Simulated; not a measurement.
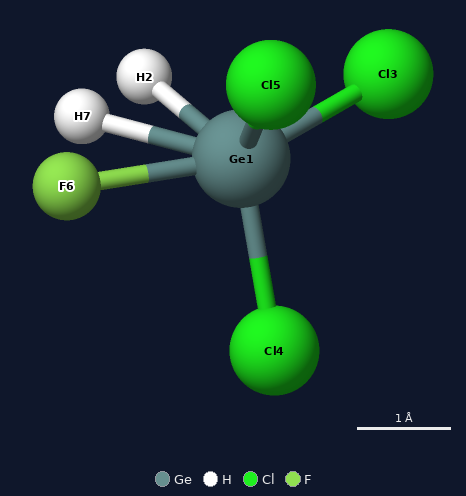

The starting structure (ball-and-stick view, seen at a tilt; atoms are numbered from 1 in the order of the input). Sticks mark near contacts. Bond lengths as drawn: Cl–Ge 2.12 to 2.16 Å, F–Ge 1.94 Å and Ge–H 1.82 to 1.89 Å.

Molecular dynamics, with input and output: GeH₂Cl₃F (part 1 of 5)

The run: molecular dynamics of GeH₂Cl₃F. Method and program: RKS LDA/def2-SVP.

It belongs to a series of runs on one base structure; here: dynamics from the highest image of the converged band. Figures and captions count atoms from 1; the log counts them from 0 in places.

Input:
```yaml
crystal:
  periodic: [false, false, false]
  atoms:
    - { symbol: Ge, position_ang: [-0.339815, -0.02664, -0.075288] }
    - { symbol: H, position_ang: [0.212046, 0.070403, 1.651744] }
    - { symbol: Cl, position_ang: [1.783325, -0.127784, -0.451848] }
    - { symbol: Cl, position_ang: [-0.905024, 1.750982, -1.081503] }
    - { symbol: Cl, position_ang: [-1.034228, -1.862619, -0.876677] }
    - { symbol: F, position_ang: [-1.848502, 0.091728, 1.135748] }
    - { symbol: H, position_ang: [-0.753401, 0.103929, 1.761624] }
basis:
  gaussian: { orbitals: def2-SVP }
hamiltonian:
  xc: lda
md:
  timestep: 0.5
  n_steps: 200
  ensemble: nve
  temperature: 300.0
  initial_velocities: maxwell_boltzmann
  seed: 11999
```

Hardware: 2 threads of Arm Neoverse V1, 24 GiB of memory available, shared host.

Launch command:
```bash
dft run input.yaml --threads 2 --pin off --max-ram 3072MiB --backend cpu --events-out ev --progress --plain --runs-dir out
```

Output:
```
Engine: dft, aarch64-unknown-linux-gnu
Functional definition: SPW92
  exchange = slater_x
  correlation = pw_c
1200 factors; their error is unknown
mean field evaluation 1: about -96589.4209 eV, gradient 3.9e1 eV
mean field evaluation 2: about -96578.2328 eV, gradient 9.3e1 eV
mean field evaluation 4: about -96591.6010 eV, gradient 4.2e0 eV
mean field evaluation 8: about -96591.5569 eV, gradient 1.2e-1 eV
mean field evaluation 16: about -96591.5570 eV, gradient 4.5e-5 eV
mean field -96591.55697053 eV, -3549.6742465581 hartree, gradient 4.5e-5 eV, S^2 0.000000; 0 other end points of the search recorded, 0 dependent functions left out
the calculation of the forces begins
reference -96591.55699751 eV, -3549.6742475495 hartree; 47, 47 occupied and 63, 63 virtual orbitals, 1200 factors
md step     0: t =     0.00 fs  T =   300.0 K  F+E_penalty+E_count = -96591.55697053 eV  E_kin = 0.193890 eV  conserved = -96591.36308053 eV  (26 SCF iters)
these checks for a lower state are left out or cut short: starts, cluster_reference, orbital_swaps, neighbouring_geometries, increment
1200 factors; their error is unknown
mean field -96591.55430104 eV, -3549.6741484562 hartree, gradient 1.4e-5 eV, S^2 0.000000; 0 other end points of the search recorded, 0 dependent functions left out
the calculation of the forces begins
reference -96591.55432802 eV, -3549.6741494477 hartree; 47, 47 occupied and 63, 63 virtual orbitals, 1200 factors
md step     1: t =     0.50 fs  T =   295.9 K  F+E_penalty+E_count = -96591.55430104 eV  E_kin = 0.191231 eV  conserved = -96591.36306970 eV  (29 SCF iters)
[... from here on the SCF iterations and repeated set-up lines of each step are left out, up to the last step ...]
md step     2: t =     1.00 fs  T =   284.3 K  F+E_penalty+E_count = -96591.54676151 eV  E_kin = 0.183756 eV  conserved = -96591.36300525 eV  (29 SCF iters)
md step     3: t =     1.50 fs  T =   267.0 K  F+E_penalty+E_count = -96591.53543847 eV  E_kin = 0.172542 eV  conserved = -96591.36289600 eV  (29 SCF iters)
md step     4: t =     2.00 fs  T =   246.6 K  F+E_penalty+E_count = -96591.52211631 eV  E_kin = 0.159355 eV  conserved = -96591.36276122 eV  (29 SCF iters)
md step     5: t =     2.50 fs  T =   226.4 K  F+E_penalty+E_count = -96591.50896190 eV  E_kin = 0.146333 eV  conserved = -96591.36262933 eV  (28 SCF iters)
md step     6: t =     3.00 fs  T =   209.8 K  F+E_penalty+E_count = -96591.49809195 eV  E_kin = 0.135565 eV  conserved = -96591.36252690 eV  (28 SCF iters)
md step     7: t =     3.50 fs  T =   199.1 K  F+E_penalty+E_count = -96591.49116160 eV  E_kin = 0.128691 eV  conserved = -96591.36247030 eV  (28 SCF iters)
md step     8: t =     4.00 fs  T =   196.0 K  F+E_penalty+E_count = -96591.48910655 eV  E_kin = 0.126646 eV  conserved = -96591.36246104 eV  (29 SCF iters)
md step     9: t =     4.50 fs  T =   200.6 K  F+E_penalty+E_count = -96591.49210762 eV  E_kin = 0.129619 eV  conserved = -96591.36248820 eV  (29 SCF iters)
md step    10: t =     5.00 fs  T =   212.3 K  F+E_penalty+E_count = -96591.49974479 eV  E_kin = 0.137210 eV  conserved = -96591.36253494 eV  (29 SCF iters)
md step    11: t =     5.50 fs  T =   230.0 K  F+E_penalty+E_count = -96591.51124422 eV  E_kin = 0.148656 eV  conserved = -96591.36258790 eV  (30 SCF iters)
md step    12: t =     6.00 fs  T =   252.3 K  F+E_penalty+E_count = -96591.52570484 eV  E_kin = 0.163068 eV  conserved = -96591.36263664 eV  (30 SCF iters)
md step    13: t =     6.50 fs  T =   277.9 K  F+E_penalty+E_count = -96591.54226107 eV  E_kin = 0.179584 eV  conserved = -96591.36267731 eV  (30 SCF iters)
md step    14: t =     7.00 fs  T =   305.5 K  F+E_penalty+E_count = -96591.56016264 eV  E_kin = 0.197454 eV  conserved = -96591.36270898 eV  (30 SCF iters)
md step    15: t =     7.50 fs  T =   334.3 K  F+E_penalty+E_count = -96591.57880112 eV  E_kin = 0.216069 eV  conserved = -96591.36273207 eV  (30 SCF iters)
md step    16: t =     8.00 fs  T =   363.5 K  F+E_penalty+E_count = -96591.59770739 eV  E_kin = 0.234959 eV  conserved = -96591.36274865 eV  (30 SCF iters)
md step    17: t =     8.50 fs  T =   392.7 K  F+E_penalty+E_count = -96591.61653082 eV  E_kin = 0.253770 eV  conserved = -96591.36276065 eV  (28 SCF iters)
md step    18: t =     9.00 fs  T =   421.2 K  F+E_penalty+E_count = -96591.63501229 eV  E_kin = 0.272243 eV  conserved = -96591.36276965 eV  (30 SCF iters)
md step    19: t =     9.50 fs  T =   449.0 K  F+E_penalty+E_count = -96591.65295719 eV  E_kin = 0.290180 eV  conserved = -96591.36277739 eV  (30 SCF iters)
md step    20: t =    10.00 fs  T =   475.7 K  F+E_penalty+E_count = -96591.67021243 eV  E_kin = 0.307429 eV  conserved = -96591.36278390 eV  (30 SCF iters)
md step    21: t =    10.50 fs  T =   501.1 K  F+E_penalty+E_count = -96591.68665741 eV  E_kin = 0.323869 eV  conserved = -96591.36278881 eV  (29 SCF iters)
md step    22: t =    11.00 fs  T =   525.2 K  F+E_penalty+E_count = -96591.70220495 eV  E_kin = 0.339414 eV  conserved = -96591.36279116 eV  (30 SCF iters)
md step    23: t =    11.50 fs  T =   547.8 K  F+E_penalty+E_count = -96591.71681189 eV  E_kin = 0.354023 eV  conserved = -96591.36278910 eV  (29 SCF iters)
md step    24: t =    12.00 fs  T =   569.0 K  F+E_penalty+E_count = -96591.73049674 eV  E_kin = 0.367715 eV  conserved = -96591.36278224 eV  (29 SCF iters)
md step    25: t =    12.50 fs  T =   588.9 K  F+E_penalty+E_count = -96591.74334664 eV  E_kin = 0.380577 eV  conserved = -96591.36276963 eV  (29 SCF iters)
md step    26: t =    13.00 fs  T =   607.7 K  F+E_penalty+E_count = -96591.75551709 eV  E_kin = 0.392761 eV  conserved = -96591.36275577 eV  (28 SCF iters)
md step    27: t =    13.50 fs  T =   625.8 K  F+E_penalty+E_count = -96591.76719847 eV  E_kin = 0.404457 eV  conserved = -96591.36274162 eV  (29 SCF iters)
md step    28: t =    14.00 fs  T =   643.4 K  F+E_penalty+E_count = -96591.77858781 eV  E_kin = 0.415858 eV  conserved = -96591.36272944 eV  (27 SCF iters)
md step    29: t =    14.50 fs  T =   660.9 K  F+E_penalty+E_count = -96591.78986358 eV  E_kin = 0.427145 eV  conserved = -96591.36271906 eV  (28 SCF iters)
md step    30: t =    15.00 fs  T =   678.5 K  F+E_penalty+E_count = -96591.80119247 eV  E_kin = 0.438483 eV  conserved = -96591.36270898 eV  (28 SCF iters)
md step    31: t =    15.50 fs  T =   696.4 K  F+E_penalty+E_count = -96591.81275980 eV  E_kin = 0.450065 eV  conserved = -96591.36269515 eV  (27 SCF iters)
md step    32: t =    16.00 fs  T =   715.0 K  F+E_penalty+E_count = -96591.82481132 eV  E_kin = 0.462134 eV  conserved = -96591.36267702 eV  (27 SCF iters)
md step    33: t =    16.50 fs  T =   735.0 K  F+E_penalty+E_count = -96591.83766084 eV  E_kin = 0.475004 eV  conserved = -96591.36265697 eV  (28 SCF iters)
md step    34: t =    17.00 fs  T =   756.6 K  F+E_penalty+E_count = -96591.85164946 eV  E_kin = 0.489009 eV  conserved = -96591.36264022 eV  (28 SCF iters)
md step    35: t =    17.50 fs  T =   780.5 K  F+E_penalty+E_count = -96591.86705783 eV  E_kin = 0.504425 eV  conserved = -96591.36263313 eV  (28 SCF iters)
md step    36: t =    18.00 fs  T =   806.7 K  F+E_penalty+E_count = -96591.88400050 eV  E_kin = 0.521359 eV  conserved = -96591.36264128 eV  (27 SCF iters)
md step    37: t =    18.50 fs  T =   835.0 K  F+E_penalty+E_count = -96591.90234139 eV  E_kin = 0.539675 eV  conserved = -96591.36266598 eV  (26 SCF iters)
md step    38: t =    19.00 fs  T =   864.9 K  F+E_penalty+E_count = -96591.92167081 eV  E_kin = 0.558967 eV  conserved = -96591.36270378 eV  (27 SCF iters)
md step    39: t =    19.50 fs  T =   895.3 K  F+E_penalty+E_count = -96591.94136047 eV  E_kin = 0.578614 eV  conserved = -96591.36274643 eV  (26 SCF iters)
md step    40: t =    20.00 fs  T =   925.1 K  F+E_penalty+E_count = -96591.96069329 eV  E_kin = 0.597910 eV  conserved = -96591.36278343 eV  (27 SCF iters)
md step    41: t =    20.50 fs  T =   953.5 K  F+E_penalty+E_count = -96591.97903435 eV  E_kin = 0.616230 eV  conserved = -96591.36280463 eV  (26 SCF iters)
md step    42: t =    21.00 fs  T =   979.7 K  F+E_penalty+E_count = -96591.99599222 eV  E_kin = 0.633189 eV  conserved = -96591.36280362 eV  (26 SCF iters)
md step    43: t =    21.50 fs  T =  1003.8 K  F+E_penalty+E_count = -96592.01151464 eV  E_kin = 0.648731 eV  conserved = -96591.36278336 eV  (26 SCF iters)
md step    44: t =    22.00 fs  T =  1026.0 K  F+E_penalty+E_count = -96592.02586642 eV  E_kin = 0.663115 eV  conserved = -96591.36275109 eV  (25 SCF iters)
md step    45: t =    22.50 fs  T =  1047.2 K  F+E_penalty+E_count = -96592.03950943 eV  E_kin = 0.676791 eV  conserved = -96591.36271863 eV  (24 SCF iters)
md step    46: t =    23.00 fs  T =  1068.0 K  F+E_penalty+E_count = -96592.05292588 eV  E_kin = 0.690231 eV  conserved = -96591.36269489 eV  (25 SCF iters)
md step    47: t =    23.50 fs  T =  1089.0 K  F+E_penalty+E_count = -96592.06647905 eV  E_kin = 0.703797 eV  conserved = -96591.36268239 eV  (25 SCF iters)
md step    48: t =    24.00 fs  T =  1110.5 K  F+E_penalty+E_count = -96592.08037280 eV  E_kin = 0.717695 eV  conserved = -96591.36267741 eV  (25 SCF iters)
md step    49: t =    24.50 fs  T =  1132.7 K  F+E_penalty+E_count = -96592.09471112 eV  E_kin = 0.732039 eV  conserved = -96591.36267192 eV  (25 SCF iters)
md step    50: t =    25.00 fs  T =  1155.7 K  F+E_penalty+E_count = -96592.10960519 eV  E_kin = 0.746944 eV  conserved = -96591.36266136 eV  (25 SCF iters)
md step    51: t =    25.50 fs  T =  1179.9 K  F+E_penalty+E_count = -96592.12524053 eV  E_kin = 0.762594 eV  conserved = -96591.36264657 eV  (25 SCF iters)
md step    52: t =    26.00 fs  T =  1205.7 K  F+E_penalty+E_count = -96592.14186050 eV  E_kin = 0.779227 eV  conserved = -96591.36263372 eV  (25 SCF iters)
md step    53: t =    26.50 fs  T =  1233.2 K  F+E_penalty+E_count = -96592.15966892 eV  E_kin = 0.797038 eV  conserved = -96591.36263136 eV  (24 SCF iters)
md step    54: t =    27.00 fs  T =  1262.7 K  F+E_penalty+E_count = -96592.17869818 eV  E_kin = 0.816052 eV  conserved = -96591.36264609 eV  (25 SCF iters)
md step    55: t =    27.50 fs  T =  1293.6 K  F+E_penalty+E_count = -96592.19870689 eV  E_kin = 0.836027 eV  conserved = -96591.36267965 eV  (25 SCF iters)
md step    56: t =    28.00 fs  T =  1325.1 K  F+E_penalty+E_count = -96592.21915692 eV  E_kin = 0.856430 eV  conserved = -96591.36272724 eV  (24 SCF iters)
md step    57: t =    28.50 fs  T =  1356.2 K  F+E_penalty+E_count = -96592.23929350 eV  E_kin = 0.876516 eV  conserved = -96591.36277781 eV  (24 SCF iters)
md step    58: t =    29.00 fs  T =  1385.6 K  F+E_penalty+E_count = -96592.25831675 eV  E_kin = 0.895498 eV  conserved = -96591.36281851 eV  (25 SCF iters)
md step    59: t =    29.50 fs  T =  1412.3 K  F+E_penalty+E_count = -96592.27558971 eV  E_kin = 0.912751 eV  conserved = -96591.36283859 eV  (24 SCF iters)
md step    60: t =    30.00 fs  T =  1435.8 K  F+E_penalty+E_count = -96592.29080940 eV  E_kin = 0.927977 eV  conserved = -96591.36283275 eV  (24 SCF iters)
md step    61: t =    30.50 fs  T =  1456.4 K  F+E_penalty+E_count = -96592.30407412 eV  E_kin = 0.941268 eV  conserved = -96591.36280601 eV  (24 SCF iters)
md step    62: t =    31.00 fs  T =  1474.6 K  F+E_penalty+E_count = -96592.31580960 eV  E_kin = 0.953040 eV  conserved = -96591.36276931 eV  (24 SCF iters)
md step    63: t =    31.50 fs  T =  1491.4 K  F+E_penalty+E_count = -96592.32659932 eV  E_kin = 0.963865 eV  conserved = -96591.36273400 eV  (24 SCF iters)
md step    64: t =    32.00 fs  T =  1507.5 K  F+E_penalty+E_count = -96592.33700597 eV  E_kin = 0.974299 eV  conserved = -96591.36270691 eV  (24 SCF iters)
md step    65: t =    32.50 fs  T =  1523.7 K  F+E_penalty+E_count = -96592.34746518 eV  E_kin = 0.984777 eV  conserved = -96591.36268840 eV  (25 SCF iters)
md step    66: t =    33.00 fs  T =  1540.5 K  F+E_penalty+E_count = -96592.35827469 eV  E_kin = 0.995599 eV  conserved = -96591.36267606 eV  (26 SCF iters)
md step    67: t =    33.50 fs  T =  1558.0 K  F+E_penalty+E_count = -96592.36963160 eV  E_kin = 1.006963 eV  conserved = -96591.36266884 eV  (24 SCF iters)
md step    68: t =    34.00 fs  T =  1576.6 K  F+E_penalty+E_count = -96592.38165122 eV  E_kin = 1.018983 eV  conserved = -96591.36266864 eV  (24 SCF iters)
md step    69: t =    34.50 fs  T =  1596.3 K  F+E_penalty+E_count = -96592.39433601 eV  E_kin = 1.031657 eV  conserved = -96591.36267932 eV  (24 SCF iters)
md step    70: t =    35.00 fs  T =  1616.6 K  F+E_penalty+E_count = -96592.40751204 eV  E_kin = 1.044808 eV  conserved = -96591.36270428 eV  (26 SCF iters)
md step    71: t =    35.50 fs  T =  1637.1 K  F+E_penalty+E_count = -96592.42077940 eV  E_kin = 1.058037 eV  conserved = -96591.36274286 eV  (25 SCF iters)
md step    72: t =    36.00 fs  T =  1656.7 K  F+E_penalty+E_count = -96592.43352333 eV  E_kin = 1.070735 eV  conserved = -96591.36278879 eV  (25 SCF iters)
md step    73: t =    36.50 fs  T =  1674.4 K  F+E_penalty+E_count = -96592.44500646 eV  E_kin = 1.082174 eV  conserved = -96591.36283219 eV  (25 SCF iters)
md step    74: t =    37.00 fs  T =  1689.1 K  F+E_penalty+E_count = -96592.45452738 eV  E_kin = 1.091666 eV  conserved = -96591.36286113 eV  (25 SCF iters)
md step    75: t =    37.50 fs  T =  1700.1 K  F+E_penalty+E_count = -96592.46160976 eV  E_kin = 1.098744 eV  conserved = -96591.36286534 eV  (25 SCF iters)
md step    76: t =    38.00 fs  T =  1707.1 K  F+E_penalty+E_count = -96592.46616253 eV  E_kin = 1.103321 eV  conserved = -96591.36284181 eV  (25 SCF iters)
md step    77: t =    38.50 fs  T =  1710.9 K  F+E_penalty+E_count = -96592.46853871 eV  E_kin = 1.105744 eV  conserved = -96591.36279492 eV  (25 SCF iters)
md step    78: t =    39.00 fs  T =  1712.4 K  F+E_penalty+E_count = -96592.46945700 eV  E_kin = 1.106719 eV  conserved = -96591.36273849 eV  (25 SCF iters)
md step    79: t =    39.50 fs  T =  1713.0 K  F+E_penalty+E_count = -96592.46978744 eV  E_kin = 1.107097 eV  conserved = -96591.36268995 eV  (25 SCF iters)
md step    80: t =    40.00 fs  T =  1713.8 K  F+E_penalty+E_count = -96592.47028558 eV  E_kin = 1.107624 eV  conserved = -96591.36266129 eV  (24 SCF iters)
md step    81: t =    40.50 fs  T =  1715.5 K  F+E_penalty+E_count = -96592.47139866 eV  E_kin = 1.108743 eV  conserved = -96591.36265559 eV  (25 SCF iters)
md step    82: t =    41.00 fs  T =  1718.3 K  F+E_penalty+E_count = -96592.47322266 eV  E_kin = 1.110557 eV  conserved = -96591.36266520 eV  (26 SCF iters)
md step    83: t =    41.50 fs  T =  1722.0 K  F+E_penalty+E_count = -96592.47561370 eV  E_kin = 1.112935 eV  conserved = -96591.36267882 eV  (25 SCF iters)
md step    84: t =    42.00 fs  T =  1726.2 K  F+E_penalty+E_count = -96592.47835861 eV  E_kin = 1.115670 eV  conserved = -96591.36268868 eV  (25 SCF iters)
md step    85: t =    42.50 fs  T =  1730.8 K  F+E_penalty+E_count = -96592.48129608 eV  E_kin = 1.118602 eV  conserved = -96591.36269415 eV  (25 SCF iters)
md step    86: t =    43.00 fs  T =  1735.5 K  F+E_penalty+E_count = -96592.48432878 eV  E_kin = 1.121628 eV  conserved = -96591.36270074 eV  (25 SCF iters)
md step    87: t =    43.50 fs  T =  1740.1 K  F+E_penalty+E_count = -96592.48734155 eV  E_kin = 1.124626 eV  conserved = -96591.36271535 eV  (26 SCF iters)
md step    88: t =    44.00 fs  T =  1744.3 K  F+E_penalty+E_count = -96592.49009469 eV  E_kin = 1.127352 eV  conserved = -96591.36274220 eV  (25 SCF iters)
md step    89: t =    44.50 fs  T =  1747.5 K  F+E_penalty+E_count = -96592.49216578 eV  E_kin = 1.129387 eV  conserved = -96591.36277872 eV  (25 SCF iters)
md step    90: t =    45.00 fs  T =  1748.7 K  F+E_penalty+E_count = -96592.49299238 eV  E_kin = 1.130178 eV  conserved = -96591.36281463 eV  (25 SCF iters)
md step    91: t =    45.50 fs  T =  1747.2 K  F+E_penalty+E_count = -96592.49202352 eV  E_kin = 1.129187 eV  conserved = -96591.36283669 eV  (25 SCF iters)
md step    92: t =    46.00 fs  T =  1742.4 K  F+E_penalty+E_count = -96592.48893010 eV  E_kin = 1.126098 eV  conserved = -96591.36283245 eV  (25 SCF iters)
md step    93: t =    46.50 fs  T =  1734.5 K  F+E_penalty+E_count = -96592.48379628 eV  E_kin = 1.120999 eV  conserved = -96591.36279690 eV  (25 SCF iters)
md step    94: t =    47.00 fs  T =  1724.4 K  F+E_penalty+E_count = -96592.47719257 eV  E_kin = 1.114456 eV  conserved = -96591.36273660 eV  (25 SCF iters)
md step    95: t =    47.50 fs  T =  1713.4 K  F+E_penalty+E_count = -96592.47006783 eV  E_kin = 1.107399 eV  conserved = -96591.36266912 eV  (25 SCF iters)
md step    96: t =    48.00 fs  T =  1703.3 K  F+E_penalty+E_count = -96592.46347525 eV  E_kin = 1.100859 eV  conserved = -96591.36261634 eV  (25 SCF iters)
md step    97: t =    48.50 fs  T =  1695.3 K  F+E_penalty+E_count = -96592.45823889 eV  E_kin = 1.095645 eV  conserved = -96591.36259398 eV  (25 SCF iters)
md step    98: t =    49.00 fs  T =  1689.8 K  F+E_penalty+E_count = -96592.45471231 eV  E_kin = 1.092108 eV  conserved = -96591.36260476 eV  (25 SCF iters)
md step    99: t =    49.50 fs  T =  1686.7 K  F+E_penalty+E_count = -96592.45273364 eV  E_kin = 1.090094 eV  conserved = -96591.36263914 eV  (25 SCF iters)
md step   100: t =    50.00 fs  T =  1685.1 K  F+E_penalty+E_count = -96592.45177145 eV  E_kin = 1.089090 eV  conserved = -96591.36268160 eV  (25 SCF iters)
md step   101: t =    50.50 fs  T =  1684.1 K  F+E_penalty+E_count = -96592.45116321 eV  E_kin = 1.088445 eV  conserved = -96591.36271857 eV  (25 SCF iters)
md step   102: t =    51.00 fs  T =  1682.8 K  F+E_penalty+E_count = -96592.45032355 eV  E_kin = 1.087580 eV  conserved = -96591.36274384 eV  (25 SCF iters)
md step   103: t =    51.50 fs  T =  1680.5 K  F+E_penalty+E_count = -96592.44884578 eV  E_kin = 1.086088 eV  conserved = -96591.36275757 eV  (25 SCF iters)
md step   104: t =    52.00 fs  T =  1676.8 K  F+E_penalty+E_count = -96592.44649731 eV  E_kin = 1.083733 eV  conserved = -96591.36276419 eV  (25 SCF iters)
md step   105: t =    52.50 fs  T =  1671.6 K  F+E_penalty+E_count = -96592.44315377 eV  E_kin = 1.080386 eV  conserved = -96591.36276798 eV  (25 SCF iters)
md step   106: t =    53.00 fs  T =  1664.8 K  F+E_penalty+E_count = -96592.43873623 eV  E_kin = 1.075966 eV  conserved = -96591.36276982 eV  (25 SCF iters)
md step   107: t =    53.50 fs  T =  1656.2 K  F+E_penalty+E_count = -96592.43319957 eV  E_kin = 1.070433 eV  conserved = -96591.36276641 eV  (25 SCF iters)
md step   108: t =    54.00 fs  T =  1646.0 K  F+E_penalty+E_count = -96592.42658530 eV  E_kin = 1.063833 eV  conserved = -96591.36275216 eV  (25 SCF iters)
md step   109: t =    54.50 fs  T =  1634.5 K  F+E_penalty+E_count = -96592.41911153 eV  E_kin = 1.056389 eV  conserved = -96591.36272279 eV  (25 SCF iters)
md step   110: t =    55.00 fs  T =  1622.4 K  F+E_penalty+E_count = -96592.41123971 eV  E_kin = 1.048561 eV  conserved = -96591.36267903 eV  (25 SCF iters)
md step   111: t =    55.50 fs  T =  1610.7 K  F+E_penalty+E_count = -96592.40365299 eV  E_kin = 1.041022 eV  conserved = -96591.36263052 eV  (25 SCF iters)
md step   112: t =    56.00 fs  T =  1600.7 K  F+E_penalty+E_count = -96592.39710846 eV  E_kin = 1.034517 eV  conserved = -96591.36259170 eV  (25 SCF iters)
```

The LDA/def2-SVP dynamics run behind this (7 atoms in its input) took 3.9 min (wall time) on 2 threads of Arm Neoverse V1. The machine was shared, so the time is rough. The program was a development build.
